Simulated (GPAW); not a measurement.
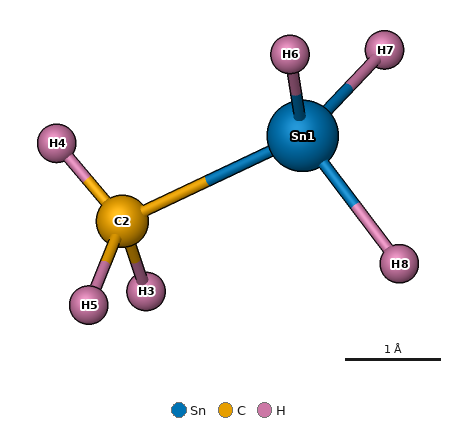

*The input geometry (ball-and-stick view, seen at a tilt; atoms are numbered from 1 in the order of the input). Sticks mark near contacts.*

Bond lengths as drawn: C–H 1.08 to 1.34 Å, C–Sn 2.30 Å and H–Sn 1.55 to 1.82 Å.

## Property calculation, with input and output: CH6Sn

CH6Sn, SMILES [H][Sn]([H])([H])[CH3], computed with BEEF-vdW/plane waves, scalar-relativistic datasets (GPAW 26.7.0).

The atoms were displaced at random from an optimised geometry.

The input (sp.py)
```python
import numpy as np
from ase.dft.bee import BEEFEnsemble
from ase.io import read
from ase.units import Debye
from gpaw import GPAW, PW

# Structure
atoms = read('run.xyz')
atoms.set_cell([13.0, 13.0, 13.0])
atoms.center()

# Calculator
calc = GPAW(mode=PW(400), maxiter=150, xc='BEEF-vdW', txt='-')
atoms.calc = calc

energy = atoms.get_potential_energy()
print(f'Energy                  {energy:.5f} eV')
dipole = atoms.get_dipole_moment() / Debye
print(f'Dipole                  {np.linalg.norm(dipole):.3f} D')

ensemble = BEEFEnsemble(atoms).get_ensemble_energies(2000)
spread = ensemble.std()
print(f'Ensemble spread         {spread:.3f} eV')
```

File run.xyz
```
8

Sn     0.118251     0.057544    -1.057500
C     -0.049061     0.000536     1.236109
H     -1.236081    -0.087827     1.631972
H      0.538593     0.828845     1.616815
H      0.430972    -1.220157     1.495794
H      1.528739     0.064316    -1.705079
H     -0.885053     1.464167    -1.622872
H     -0.636540    -1.404567    -1.654415
```

Machine: 1 thread of Intel Xeon @ 2.50GHz (Skylake/Cascade Lake), 12 GiB of memory available, shared host.

Launched with:
```bash
python sp.py > sp.log
```

Output
```
__  _  _
 | _ |_)|_||  |
 |__||  | ||/\| - 26.7.0

units:  Angstrom and eV
cores:  1
OpenMP: False

Versions:
  Python: 3.12.14
  ASE:    3.29.0
  Numpy:  2.5.5
  Scipy:  1.18.1
  Libxc:  7.0.0

        _gpaw.cpython-312-x86_64-linux-gnu.so

Input parameters:
  mode=PW(ecut=400.0),
  maxiter=150,
  xc=XC(name='BEEF-vdW')

Diagonalizing LCAO Hamiltonian
Converting LCAO to pw mode
         .-------------------------------.
        /|                               |
       / |                               |
      /  |                               |
     /   |                               |
    /    |                               |
   /     |                               |
  /      |                               |
 *       |                               |
 |       |            H                  |
 |       |        H  C                   |
 |       |           H                   |
 |       |                               |
 |       |         H Sn                  |
 |       |              H                |
 |       |        H                      |
 |       .-------------------------------.
 |      /                               /
 |     /                               /
 |    /                               /
 |   /                               /
 |  /                               /
 | /                               /
 |/                               /
 *-------------------------------*

Atoms  # Å, Bohr magnetons
|   | symbol |        x |        y |        z |    initial magnetic moments |
|---|--------|----------|----------|----------|-----------------------------|
| 0 |     Sn | 6.471922 | 6.527744 | 5.479054 | ( 0.0000,  0.0000,  0.0000) |
| 1 |      C | 6.304610 | 6.470736 | 7.772663 | ( 0.0000,  0.0000,  0.0000) |
| 2 |      H | 5.117590 | 6.382373 | 8.168525 | ( 0.0000,  0.0000,  0.0000) |
| 3 |      H | 6.892264 | 7.299045 | 8.153368 | ( 0.0000,  0.0000,  0.0000) |
| 4 |      H | 6.784643 | 5.250043 | 8.032348 | ( 0.0000,  0.0000,  0.0000) |
| 5 |      H | 7.882410 | 6.534516 | 4.831475 | ( 0.0000,  0.0000,  0.0000) |
| 6 |      H | 5.468618 | 7.934367 | 4.913682 | ( 0.0000,  0.0000,  0.0000) |
| 7 |      H | 5.717131 | 5.065633 | 4.882138 | ( 0.0000,  0.0000,  0.0000) |

Unit cell  # Å
| periodic |         x |         y |         z |   lengths |    angles |
|----------|-----------|-----------|-----------|-----------|-----------|
|       no | 13.000000 |  0.000000 |  0.000000 | 13.000000 | 90.000000 |
|       no |  0.000000 | 13.000000 |  0.000000 | 13.000000 | 90.000000 |
|       no |  0.000000 |  0.000000 | 13.000000 | 13.000000 | 90.000000 |

Number of symmetries: 1
Symmetry operations  # r_c * U_cc + t_c -> r_c
|   | kind |            matrix            |
|---|------|------------------------------|
| 0 |  E   |  1, 0, 0,  0, 1, 0,  0, 0, 1 |

BZ-sampling:
  Number of BZ points: 1
  Number of IBZ points: 1

  Monkhorst-Pack size: [1, 1, 1]
  Monkhorst-Pack shift: [0, 0, 0]

K-points  # in reciprocal-cell coordinates
|   |                                coordinates |     weight |
|---|--------------------------------------------|------------|
| 0 | (  0.00000000,   0.00000000,   0.00000000) | 1.00000000 |

Plane wave coefficients: 19924
Cutoff: 400.0 eV

Spin-components: 1 (collinear spins)
Bands:           19
Projectors:      29
Spin-degeneracy: 2
Datatype:        float64

  Storage: CPU
  Wave functions: 6_056_896 bytes (6_056_896 per core)
  Projectors: 9_882_304 bytes (9_882_304 per core)

Parallelization:
  kpt:    1
  domain: 1
  band:   1

Density:
  Valence electrons: 24.0
  Components: 1
  Grid points: [60 60 60]
  Charge: 0.0  # |e|

Potential:
  Grid points: [60 60 60]

species:
  Sn:
    name:    Tin
    Z:       50.0
    valence: 14
    core:    36
    charge:  0.0  # [|e|]
    file:    Sn.PBE.gz
    compensation charges:
      type: gauss
      rc: 0.38  # [Å]
      lmax: 2
    cutoffs:
      filter: 2.23  # [Å]
      core: 2.35  # [Å]
    projectors
    | kind |    occ | energy [eV] | rcut [Å] |
    |------|--------|-------------|----------|
    |   5s |  2.000 |     -10.538 |    1.201 |
    |   5p |  2.000 |      -3.696 |    1.270 |
    |   4d | 10.000 |     -25.845 |    1.185 |
    |    s |        |      16.674 |    1.201 |
    |    p |        |      23.515 |    1.270 |
    |    d |        |       1.367 |    1.185 |

    Using partial waves for Sn as LCAO basis

  C:
    name:    Carbon
    Z:       6.0
    valence: 4
    core:    2
    charge:  0.0  # [|e|]
    file:    C.PBE.gz
    compensation charges:
      type: gauss
      rc: 0.20  # [Å]
      lmax: 2
    cutoffs:
      filter: 1.14  # [Å]
      core: 1.14  # [Å]
    projectors
    | kind |    occ | energy [eV] | rcut [Å] |
    |------|--------|-------------|----------|
    |   2s |  2.000 |     -13.751 |    0.635 |
    |   2p |  2.000 |      -5.284 |    0.635 |
    |    s |        |      13.461 |    0.635 |
    |    p |        |      21.927 |    0.635 |
    |    d |        |       0.000 |    0.635 |

    Using partial waves for C as LCAO basis

  H:
    name:    Hydrogen
    Z:       1.0
    valence: 1
    core:    0
    charge:  0.0  # [|e|]
    file:    H.PBE.gz
    compensation charges:
      type: gauss
      rc: 0.15  # [Å]
      lmax: 2
    cutoffs:
      filter: 0.85  # [Å]
      core: 0.53  # [Å]
    projectors
    | kind |    occ | energy [eV] | rcut [Å] |
    |------|--------|-------------|----------|
    |   1s |  1.000 |      -6.494 |    0.476 |
    |    s |        |      20.717 |    0.476 |
    |    p |        |       0.000 |    0.476 |

    Using partial waves for H as LCAO basis

Reference energy: -169113.262396  # eV

eigensolver:
  PPCG
  Converge bands: occupied
  niter=2

density mixing:
  MSR1-Mixer
  Pratt-step length: 0.05
  Maximum mixing coefficient: 0.75
  Old densities: 10
  SVD Regularization: 0.005
  Good broyden scale: 1.0
  Trust region scale: 1.0
  Backstep threshold: 4.0
  History deletion threshold: 6.0
  Fourier metric: weight=20.0, sigma=0.015

occupation numbers:
  # Zero width

poisson solver:
  ecut: 3200.0  # eV

xc functional:
  name: BEEF-vdW with 2 nearest neighbor stencil

Initialization done in: 15.633 s

convergence criteria:
- Maximum [total energy] change in last 3 cyles: 0.0005 eV / valence electron
- Maximum integral of absolute [dens]ity change: 0.0001 electrons / valence electron
- Maximum integral of absolute [eigenst]ate change: 4e-08 eV^2 / valence electron
maximum number of iterations: 150

SCF iterations
|iter     |     time |      energy | eigst |  dens |
|---------|----------|-------------|-------|-------|
|iter:   1| 00:00:16 | -204.818390 | +0.33 |       |
|iter:   2| 00:00:27 | -204.284217 | -1.36 | -0.72 |
|iter:   3| 00:00:37 | -201.902678 | -0.80 | -0.77 |
|iter:   4| 00:00:48 | -201.875271 | -1.97 | -1.47 |
|iter:   5| 00:00:59 | -201.875526 | -2.95 | -1.96 |
|iter:   6| 00:01:10 | -201.877045c| -3.98 | -2.34 |
|iter:   7| 00:01:21 | -201.877282c| -4.79 | -2.84 |
|iter:   8| 00:01:31 | -201.877289c| -5.76 | -3.61 |
|iter:   9| 00:01:42 | -201.877290c| -6.45 | -4.14c|
|iter:  10| 00:01:53 | -201.877290c| -7.24 | -4.77c|
|iter:  11| 00:02:04 | -201.877290c| -7.91c| -5.26c|

Converged in 11 steps
SCF loop duration: 108.533 s (9.867 s/step)
Energy contributions relative to reference atoms: (reference = -169113.262396)

Energy contributions:
  Kinetic:          49.790471
  Coulomb:         -53.849421
  Zero:              0.033483
  External:          0.000000
  Xc:             -197.851822
  Entropy:           0.000000
  Spinorbit:         0.000000
  ----------------------------
  Free energy:    -201.877290
  Extrapolated:   -201.877290

dipole moment: (0.148183, 0.025319, 0.102529)  # |e|*Ang

Fermi level: -4.124
Eigenvalues  # (at kpt = [0.000, 0.000, 0.000])
| band index |      eig [eV] | occ [0-2] |
|------------|---------------|-----------|
|          0 |       -26.228 |     2.000 |
|        ... |               |           |
|          4 |       -26.029 |     2.000 |
|          5 |       -16.315 |     2.000 |
|          6 |       -12.406 |     2.000 |
|          7 |       -10.108 |     2.000 |
|          8 |        -8.885 |     2.000 |
|          9 |        -8.013 |     2.000 |
|         10 |        -7.491 |     2.000 |
|         11 |        -6.821 |     2.000 |
|         12 |        -1.427 |     0.000 |
|         13 |        -0.960 |     0.000 |
|         14 |        -0.313 |     0.000 |
|         15 |        -0.136 |     0.000 |
|         16 |         0.041 |     0.000 |
|         17 |         0.204 |     0.000 |
|         18 |         0.341 |     0.000 |

Gap: 5.394 eV
Transition (v -> c):
  (s=0, k=0, n=11, [0.00, 0.00, 0.00]) -> (s=0, k=0, n=12, [0.00, 0.00, 0.00])
No difference between direct/indirect transitions
vacuum-level: 0.233  # V
Energy                  -201.87729 eV
Dipole                  0.874 D
beefvdw ensemble started
beefvdw ensemble finished
Ensemble spread         286.759 eV
```

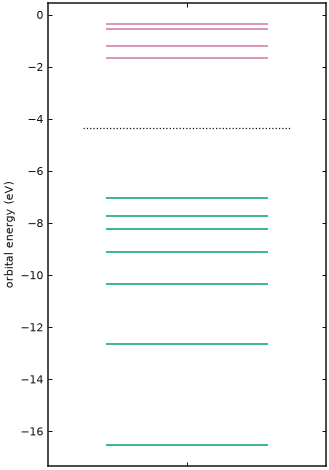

*Orbital energies near the frontier; the dotted line parts filled from empty levels, and levels within 0.02 eV of each other stand side by side.*

Highest filled −7.05 eV, lowest empty −1.66 eV, 5.39 eV apart.

Summary

| quantity | value |
| --- | --- |
| outcome | converged |
| energy relative to the program's reference atoms | −201.8773 eV |
| HOMO | −7.05 eV |
| LUMO | −1.66 eV |
| dipole moment | 0.87 D |
| wall time | 2.5 min |
| peak memory | 1.4 GiB |
